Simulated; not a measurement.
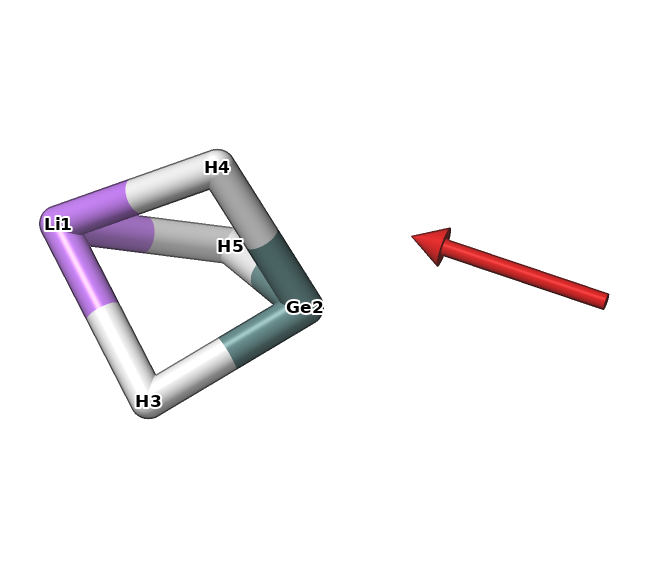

The arrow beside the molecule shows the direction of the dipole moment, from the negative to the positive end (its length means nothing). The geometry was computed by an optimisation with PBE-D4/def2-SVP. No frequency run is at hand to confirm it as a minimum. Level of theory: RKS PBE-D4/def2-SVP.

**How large is the dipole moment?**

5.06 D; it points from the side of Ge2 to the side of Li1 (the outermost atoms at the two ends).

Run time: the run behind this (5 atoms in its input) took 33 s of wall time on 2 threads of AMD EPYC 7571. The host was shared with other jobs. The program was a development build.
